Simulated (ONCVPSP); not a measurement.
P: pseudopotential generation

Phosphorus (P, Z = 15), core [Ne], reference valence 3s2 3p3, valence charge 5. Computed at this level: ONCV potential, PBE, scalar-relativistic, made with ONCVPSP 4.0.1.

**Input file**
```
# ATOM AND REFERENCE CONFIGURATION
# atsym  z   nc   nv     iexc    psfile
  P 15.00    3    2        4      upf
#
#   n    l    f
    1    0    2.00
    2    0    2.00
    2    1    6.00
    3    0    2.00
    3    1    3.00
#
# PSEUDOPOTENTIAL AND OPTIMIZATION
# lmax
    2
#
#   l,   rc,      ep,       ncon, nbas, qcut
    0    1.15    0.00    3    8    6.10
    1    1.55    0.00    4    8    4.30
    2    1.20    0.45    3    7    6.80
#
# LOCAL POTENTIAL
# lloc, lpopt,  rc(5),   dvloc0
    4    5    1.05    6.00
#
# VANDERBILT-KLEINMAN-BYLANDER PROJECTORs
# l, nproj, debl
    0    2    1.20
    1    2    1.10
    2    2    3.90
#
# MODEL CORE CHARGE
# icmod, fcfact, rcfact
    0    0.00    0.00
#
# LOG DERIVATIVE ANALYSIS
# epsh1, epsh2, depsh
   -2.00    5.00    0.02
#
# OUTPUT GRID
# rlmax, drl
    6.00    0.01
#
# TEST CONFIGURATIONS
# ncnf
    4
# nvcnf
#   n    l    f
    2
    3    0    2.00
    3    1    2.00
#
    2
    3    0    2.00
    3    1    1.00
#
    2
    3    0    2.00
    3    1    0.00
#
    2
    3    0    0.00
    3    1    5.00
#
```

Launched with:
```bash
oncvpsp.x < P.dat > P.out
```

**The program's output (extracts)**
```
ONCVPSP  (Optimized Norm-Conservinng Vanderbilt PSeudopotential)
scalar-relativistic version 4.0.1

#   n    l    f        energy (Ha)
    1    0    2.00    -7.6591891E+01
    2    0    2.00    -6.3940627E+00
    2    1    6.00    -4.5750485E+00
    3    0    2.00    -5.1336413E-01
    3    1    3.00    -2.0237180E-01

Reference configufation results
  iterations    26
  all-electron total energy (Ha)   -3.41902143D+02

Begin loop to  construct optimized pseudo wave functions
and semi-local pseudopoentials for all angular momenta

   Wellstate for l =  0  n =  4
     eigenvalue =   0.6866
     asymptotic potential =   1.1866
     half-point radius =  3.5595

Calculating optimized projector #   1

 for l=   0

    Fraction of norm inside rc  0.126262
    Optimizing pswf for qcut=   6.11 a_B^-1,  ecut=  18.65 Ha
    Residual kinetic energy error=  1.72D-03 Ha

    Energy error per electron        Cutoff
         Ha          eV             Ha
         0.01000     0.27211        6.56
         0.00100     0.02721       33.21
         0.00010     0.00272      150.83
         0.00001     0.00027      204.45

Calculating optimized projector #   2

 for l=   0

    Fraction of norm inside rc  0.071658
    Optimizing pswf for qcut=   6.11 a_B^-1,  ecut=  18.65 Ha
    Residual kinetic energy error=  8.05D-04 Ha

    Energy error per electron        Cutoff
         Ha          eV             Ha
         0.01000     0.27211        8.28
         0.00100     0.02721       14.31
         0.00010     0.00272      200.33
         0.00001     0.00027      237.22

   Wellstate for l =  1  n =  4
     eigenvalue =   0.8976
     asymptotic potential =   1.3976
     half-point radius =  3.6476

Calculating optimized projector #   1

 for l=   1

    Fraction of norm inside rc  0.212959
    Optimizing pswf for qcut=   4.31 a_B^-1,  ecut=   9.30 Ha
    Residual kinetic energy error=  2.15D-04 Ha

    Energy error per electron        Cutoff
         Ha          eV             Ha
         0.01000     0.27211        2.96
         0.00100     0.02721        4.41
         0.00010     0.00272       11.39
         0.00001     0.00027       38.41

Calculating optimized projector #   2

 for l=   1

    Fraction of norm inside rc  0.174744
    Optimizing pswf for qcut=   4.31 a_B^-1,  ecut=   9.30 Ha
    Residual kinetic energy error=  1.50D-03 Ha

    Energy error per electron        Cutoff
         Ha          eV             Ha
         0.01000     0.27211        3.93
         0.00100     0.02721       20.27
         0.00010     0.00272      101.76
         0.00001     0.00027      117.68

   Wellstate for l =  2  n =  3
     eigenvalue =   0.4500
     asymptotic potential =   0.9500
     half-point radius =  3.0348

   Wellstate for l =  2  n =  5
     eigenvalue =   4.3500
     asymptotic potential =   4.8500
     half-point radius =  2.7241

Calculating optimized projector #   1

 for l=   2

    Fraction of norm inside rc  0.112400
    Optimizing pswf for qcut=   6.80 a_B^-1,  ecut=  23.11 Ha
    Residual kinetic energy error=  1.55D-03 Ha

    Energy error per electron        Cutoff
         Ha          eV             Ha
         0.01000     0.27211       15.87
         0.00100     0.02721       25.38
         0.00010     0.00272      120.27
         0.00001     0.00027      189.82

Calculating optimized projector #   2

 for l=   2

    Fraction of norm inside rc  0.122831
    Optimizing pswf for qcut=   6.80 a_B^-1,  ecut=  23.11 Ha
    Residual kinetic energy error=  2.48D-02 Ha

    Energy error per electron        Cutoff
         Ha          eV             Ha
         0.01000     0.27211       26.63
         0.00100     0.02721       53.11
         0.00010     0.00272      129.10
         0.00001     0.00027      159.42

Construct Vanderbilt / Kleinmman-Bylander projectors

B matrix Hermiticity error, ll=   0
   1   2    4.9023E-05

  Orthonormal projector coefficients -1.6464E+01  3.0932E+00

B matrix Hermiticity error, ll=   1
   1   2    4.4956E-05

  Orthonormal projector coefficients  9.0018E+00  1.0878E+00

B matrix Hermiticity error, ll=   2
   1   2   -1.2731E-04

  Orthonormal projector coefficients -7.9221E+00 -2.9301E+00

Pseudoatom total energy   -6.402430

Diagnostic tests using Vanderbilt-Kleinman-Bylander pseudopotentials
  1 or more projectors used as specified by nproj input data

   l    rcore       rmatch      e in        delta e   norm test  slope test

   0   1.1522615   1.1872467  -0.5133641  -0.0000731   0.9999143   1.0002048
   0   1.1522615   1.1872467   0.6866359  -0.0002636   1.0000838   1.0000838

   1   1.5539967   1.6011794  -0.2023718   0.0000016   1.0000251   1.0000135
   1   1.5539967   1.6011794   0.8976282   0.0000082   1.0001181   1.0001181

   2   1.2015364   1.2380176   0.4500000  -0.0004669   1.0000410   1.0000410
   2   1.2015364   1.2380176   4.3500000  -0.0000553   1.0002011   1.0002011

 Testing for bound ghosts
   n   l    E NL Schr. Eq   E Basis Diag.   E Cutoff

       0                       -5.852405    260.11  WARNING - GHOST(-)
   1   0       -0.513437       -0.446580    260.11

   2   1       -0.202370       -0.173573    124.39

 Testing for highly-localized positive-energy ghosts
       l    <radius>/rc     E Basis Diag.   E Cutoff

Test configuration 0

   n   l     f        eae           eps        diff
   1   0  2.0000  -76.59189075
   2   0  2.0000   -6.39406272
   2   1  6.0000   -4.57504848
   3   0  2.0000   -0.51336413   -0.51343720   -7.31D-05
   3   1  3.0000   -0.20237180   -0.20237022    1.58D-06

    Total energies and differences
      AE_ref= -3.41902143D+02  AE_tst= -3.41902143D+02  dif=  0.00D+00
      PS_ref= -6.40242958D+00  PS_tst= -6.40242958D+00  dif=  7.11D-15
      PSP excitation error= -7.11D-15

Test configuration 1

   n   l     f        eae           eps        diff
   1   0  2.0000  -76.99054902
   2   0  2.0000   -6.78485345
   2   1  6.0000   -4.96658816
   3   0  2.0000   -0.85579034   -0.85584341   -5.31D-05
   3   1  2.0000   -0.52239719   -0.52239983   -2.64D-06

    Total energies and differences
      AE_ref= -3.41902143D+02  AE_tst= -3.41544589D+02  dif=  3.58D-01
      PS_ref= -6.40242958D+00  PS_tst= -6.04484546D+00  dif=  3.58D-01
      PSP excitation error= -3.04D-05

Test configuration 2

   n   l     f        eae           eps        diff
   1   0  2.0000  -77.48150135
   2   0  2.0000   -7.25895834
   2   1  6.0000   -5.44219278
   3   0  2.0000   -1.24787342   -1.24753487    3.39D-04
   3   1  1.0000   -0.89209700   -0.89179123    3.06D-04

    Total energies and differences
      AE_ref= -3.41902143D+02  AE_tst= -3.40840950D+02  dif=  1.06D+00
      PS_ref= -6.40242958D+00  PS_tst= -5.34127240D+00  dif=  1.06D+00
      PSP excitation error=  3.60D-05

Test configuration 3

   n   l     f        eae           eps        diff
   1   0  2.0000  -78.05541584
   2   0  2.0000   -7.80532563
   2   1  6.0000   -5.99094681
   3   0  2.0000   -1.67625132   -1.67428998    1.96D-03

    Total energies and differences
      AE_ref= -3.41902143D+02  AE_tst= -3.39748055D+02  dif=  2.15D+00
      PS_ref= -6.40242958D+00  PS_tst= -4.24917843D+00  dif=  2.15D+00
      PSP excitation error=  8.36D-04

Test configuration 4

   n   l     f        eae           eps        diff
   1   0  2.0000  -76.70440325
   2   0  2.0000   -6.50373138
   2   1  6.0000   -4.68380435
   3   1  5.0000   -0.24225487   -0.24219744    5.74D-05

    Total energies and differences
      AE_ref= -3.41902143D+02  AE_tst= -3.41270039D+02  dif=  6.32D-01
      PS_ref= -6.40242958D+00  PS_tst= -5.77030695D+00  dif=  6.32D-01
      PSP excitation error= -1.87D-05
```

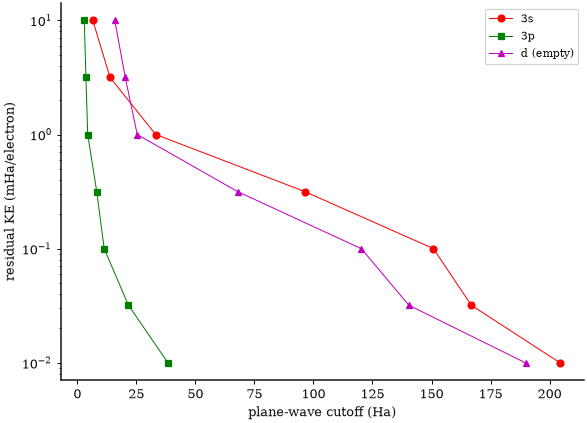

Fig. 1: Residual kinetic energy of the pseudo-waves (the first of each channel, and further valence shells) beyond the plane-wave cutoff, as the generator prints it.

- Hardest wave at 1 mHa per electron: 3s, with rc = 1.15 bohr and qcut = 6.1 1/bohr. The optimisation minimises, but can't always remove, the kinetic energy above qcut²/2 = 18.6 Ha, and a larger rc would as a rule soften the wave at some cost in transferability.
- Cutoffs for 1 mHa per electron: 3s: 33 Ha; d (empty): 25 Ha; 3p: 4.4 Ha.
- Cutoffs for the occupied states: 33 Ha for 1 mHa and 151 Ha for 0.1 mHa per electron. The first is set by 3s. The potential isn't sound: its ghost test gives GHOST(-) flagged for s at -159.3 eV; no localised positive-energy state flagged.

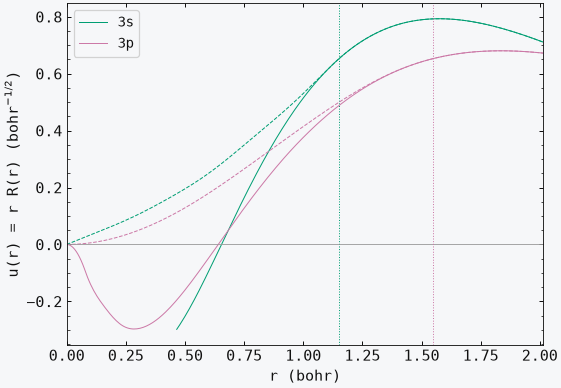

Fig. 2: Partial waves u(r) = r R(r), all-electron (solid) and pseudo (dashed). Dotted lines mark the matching radii. The innermost oscillations of some all-electron curves aren't drawn. Pseudo-waves: 3s has no node; 3p has no node.

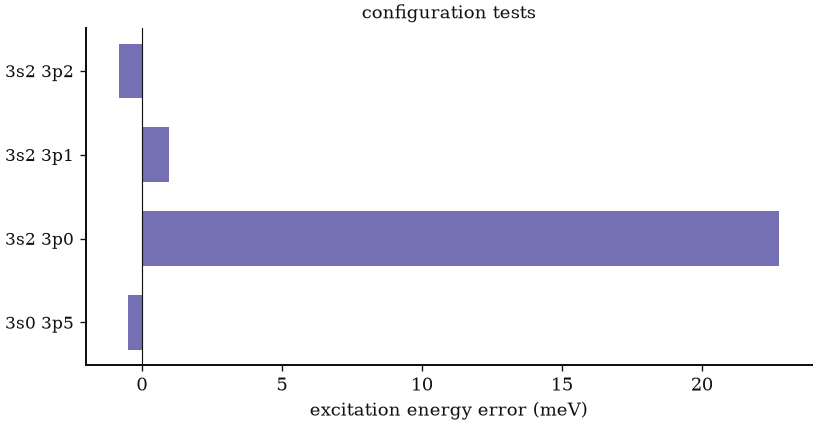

Fig. 3: Errors, all-electron minus pseudo, of the energies of valence configurations relative to the unpolarised reference 3s2 3p3.

- Worst configuration: 3s2 3p0 (charge +3): the error is +23 meV on an all-electron energy of +58.62 eV relative to the reference, or 0.039 %.
- Errors in meV: 3s2 3p2: -0.8; 3s2 3p1: +1.0; 3s2 3p0: +23; 3s0 3p5: -0.5.
- Configurations within 10 meV and within 50 meV: 3 and 4 of 4.

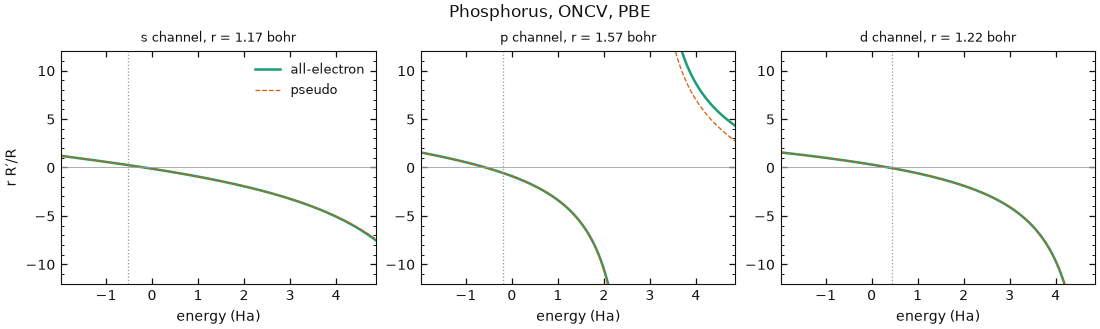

Fig. 4: Logarithmic derivatives r R′/R at the test radius against energy, all-electron atom (solid) and pseudo-atom (dashed). Here R(r) is the radial function. The dotted line marks the reference energy of the channel. Not drawn: f: not judged.

- Ghost states: the plot shows none: pseudo and all-electron curves have the same branches in all channels drawn. The separate test gives: GHOST(-) flagged for s at -159.3 eV; no localised positive-energy state flagged. The bound ghosts lie below the range of the plot.
- Poles, where the radial function vanishes at the test radius: s: all-electron at no energy in the range, pseudo at no energy in the range; p: all-electron at 2.8 Ha, pseudo at 2.8 Ha; d: all-electron at no energy in the range, pseudo at no energy in the range.
- Zeros of the logarithmic derivative: s: all-electron -0.2 Ha, pseudo -0.2 Ha; p: all-electron -0.6 Ha, pseudo -0.6 Ha; d: all-electron 0.4 Ha, pseudo 0.4 Ha.

**Results in brief**

- outcome: generated, with a ghost state
- cutoffs needed: 33 Ha and 151 Ha (the cutoffs at which the residual kinetic energy of the hardest occupied pseudo-wave falls to 1 and 0.1 mHa per electron)
- ghost test: GHOST(-) flagged for s at -159.3 eV; no localised positive-energy state flagged
- largest excitation error: +23 meV (all-electron minus pseudo) for 3s2 3p0, out of 4 test configurations
- range over which the phases arctan(r R′/R) at the test radius agree within 0.05 rad (a looser test near the poles than one of phase shifts): s: over the whole range computed; p: up to about 4.4 Ha; d: over the whole range computed; f: not judged, local potential alone
- hardware: 1 CPU thread, shared host
- wall time: 3.8 s

**Remarks**

The potential has a bound ghost state, so it can't be used as it stands.
